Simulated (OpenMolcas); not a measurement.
# SnH4 (SMILES [SnH4]) at CCSD(T)/def2-SV(P) (core potential)

What is the energy change on altering one bond length of SnH4 at CCSD(T)/def2-SV(P) (core potential)? 

The calculation is run with OpenMolcas 26.06.

## (1) Starting point

SnH4 has 5 atoms, charge 0, and is taken as a singlet. SMILES: `[SnH4]`. Geometry: a GFN2-xTB relaxation, a rough one for these elements and not checked as a minimum.

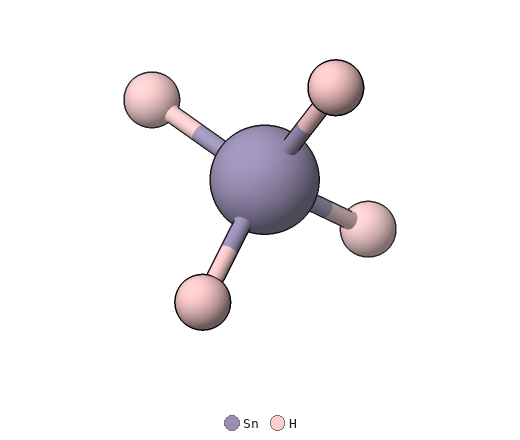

The structure, seen from a chosen angle (tin purple, hydrogen pink).

## (2) A single-point energy at CCSD(T)/def2-SV(P) (core potential)

File job.input:

```
&GATEWAY
BasLib=$CurrDir
Coord
5
bohr
Sn    -0.00013228     0.00000000    -0.00039684
H      1.49583161    -1.55091713     2.22322499
H     -2.84127882     0.73304366     0.98919604
H     -0.21083674    -1.77078676    -2.53179837
H      1.55641623     2.58864133    -0.68022582
Basis=def2-SVP
Group=NoSym
&SEWARD
&SCF
PrOrbitals=1 1
&RASSCF
FileOrb=$Project.ScfOrb
Spin=1
Nactel=0 0 0
Inactive=13
Ras2=0
OutOrbitals=Canonical
OrbListing=Nothing
&MOTRA
JobIph
Frozen=4
&CCSDT
CCT
Triples=2
Iterations=50
Extrapolation=5 4
```

The basis set def2-SV(P) is read from a file made from the Basis Set Exchange's data (not shown).

Run with:

```sh
$ export MOLCAS_MEM=1860
$ pymolcas job.input > job.log
```

Log:

```text
--- Start Module: gateway ---
[...]
--- Stop Module: gateway /rc=_RC_ALL_IS_WELL_ ---
[...]
      Basis functions           34
[...]
       Convergence after   8 Iterations
[...]
::    Total SCF energy                               -215.6171105219
[...]
      Total spin, S                                     0.0000000000
[...]
      Number of active orbitals                  0
[...]
      Spin quantum number                      0.0
[...]
      Active orbitals                            0
[...]
      Number of CSFs                             1
[...]
      Number of root(s) required                 1
[...]
      Convergence after  4 iterations
[...]
      Natural orbitals and occupation numbers for root  1
      ************************************************************************************************************************
      *                                                    Final results                                                     *
      ************************************************************************************************************************
[...]
::    RASSCF root number  1 Total energy:   -215.61711052
[...]
      Total electronic charge=   26.000000
      Total            charge=   -0.000000
[...]
      Dipole Moment (debye):
      Origin of the operator (angstrom)=   -0.0001   -0.0000   -0.0002
                   X= -3.6625E-04               Y=  1.0209E-04               Z= -1.4797E-03           Total=  1.5278E-03
      Quadrupole Moment (debye*angstrom):
[...]
--- Start Module: motra ---
[...]
      *** WARNING: Default frozen orbitals is overwritten by user input.
      *** Default values:   0
[...]
--- Stop Module: motra /rc=_RC_ALL_IS_WELL_ ---
--- Start Module: ccsdt ---
[...]
      Convergence after                     8  Iterations
      Total energy (diff) :    -215.74074637      -0.00000000
[...]
 METHOD                       : CCSD+T(CCSD)+<T3(1)WT1> = CCSD(T)
[...]
       CCSD     =      -215.7407463745953
[...]
--- Stop Module: ccsdt /rc=_RC_ALL_IS_WELL_ ---
[...]
```

It took 2.7 s on 1 thread of Arm Neoverse V1, shared host; peak memory 0.37 GiB.

## (3) The distorted shape, same level

File job.inp:

```
* H4Sn CCSD(T)

&GATEWAY
  BasLib=$CurrDir
  Coord
  5
  bohr
  Sn     0.15549044     0.25880933    -0.06836462
  H      1.65145434    -1.29210780     2.15525721
  H     -2.68565609     0.99185299     0.92122826
  H     -0.05521402    -1.51197743    -2.59976615
  H      1.55641623     2.58864133    -0.68022582
  Basis=def2-SVP
  Group=NoSym

&SEWARD

&SCF
  PrOrbitals=1 1

&RASSCF
  FileOrb=$Project.ScfOrb
  Spin=1
  Nactel=0 0 0
  Inactive=13
  Ras2=0
  OutOrbitals=Canonical
  OrbListing=Nothing

&MOTRA
  JobIph
  Frozen=4

&CCSDT
  CCT
  Triples=2
  Iterations=50
  Extrapolation=5 4
```

The basis set def2-SV(P) is read from a file made from the Basis Set Exchange's data (not shown).

Run with:

```sh
$ export MOLCAS_MEM=1860
$ pymolcas job.inp > job.log
```

Log:

```text
--- Start Module: gateway ---
[...]
--- Stop Module: gateway /rc=_RC_ALL_IS_WELL_ ---
[...]
      Basis functions           34
[...]
       Convergence after   8 Iterations
[...]
::    Total SCF energy                               -215.5959581795
[...]
      Total spin, S                                     0.0000000000
[...]
      Number of active orbitals                  0
[...]
      Spin quantum number                      0.0
[...]
      Active orbitals                            0
[...]
      Number of CSFs                             1
[...]
      Number of root(s) required                 1
[...]
      Convergence after  4 iterations
[...]
      Natural orbitals and occupation numbers for root  1
      ************************************************************************************************************************
      *                                                    Final results                                                     *
      ************************************************************************************************************************
[...]
::    RASSCF root number  1 Total energy:   -215.59595818
[...]
      Total electronic charge=   26.000000
      Total            charge=   -0.000000
[...]
      Dipole Moment (debye):
      Origin of the operator (angstrom)=    0.0816    0.1358   -0.0359
                   X=  1.6661E-01               Y=  2.7782E-01               Z= -7.4347E-02           Total=  3.3237E-01
      Quadrupole Moment (debye*angstrom):
[...]
--- Start Module: motra ---
[...]
      *** WARNING: Default frozen orbitals is overwritten by user input.
      *** Default values:   0
[...]
--- Stop Module: motra /rc=_RC_ALL_IS_WELL_ ---
--- Start Module: ccsdt ---
[...]
      Convergence after                    11  Iterations
      Total energy (diff) :    -215.71845424      -0.00000004
[...]
 METHOD                       : CCSD+T(CCSD)+<T3(1)WT1> = CCSD(T)
[...]
       CCSD     =      -215.7184542436185
[...]
--- Stop Module: ccsdt /rc=_RC_ALL_IS_WELL_ ---
[...]
```

Run time: 2.8 s. Hardware: 1 thread of Arm Neoverse V1, shared host; peak memory 0.37 GiB.

## (4) Summary of results

At CCSD(T)/def2-SV(P) (core potential), 4 core orbitals frozen:

| quantity | value |
| --- | --- |
| first shape: total energy | -215.74364 Eh |
| first shape: dipole moment (mean-field density) | 0.00 D |
| first shape: HOMO energy (Hartree–Fock orbitals) | -12.33 eV |
| first shape: LUMO energy (Hartree–Fock orbitals) | 3.87 eV |
| first shape: HOMO–LUMO gap (Hartree–Fock orbitals) | 16.20 eV |
| first shape: correlation energy (4 core orbitals frozen) | -126.5 mEh |
| first shape: (T) correction | -2.89 mEh |
| distorted shape: total energy | -215.72129 Eh |
| distorted shape: dipole moment (mean-field density) | 0.33 D |
| distorted shape: HOMO energy (Hartree–Fock orbitals) | -12.27 eV |
| distorted shape: LUMO energy (Hartree–Fock orbitals) | 3.89 eV |
| distorted shape: HOMO–LUMO gap (Hartree–Fock orbitals) | 16.16 eV |
| distorted shape: correlation energy (4 core orbitals frozen) | -125.3 mEh |
| distorted shape: (T) correction | -2.84 mEh |
| energy change with the Sn1–H5 bond shortened from 1.638 to 1.475 Å | 0.608 eV |

What this shows: With the Sn1–H5 bond shortened from 1.638 to 1.475 Å the energy rises by 0.61 eV (14.0 kcal/mol). The first shape isn't relaxed at this level, so the change isn't measured from a minimum. Mulliken charges (first shape) of the mean-field density run from -0.09 on H2 to +0.37 on Sn1. The triples (first shape) make up 2.3 % of the correlation energy. The triples (distorted shape) make up 2.3 % of the correlation energy.
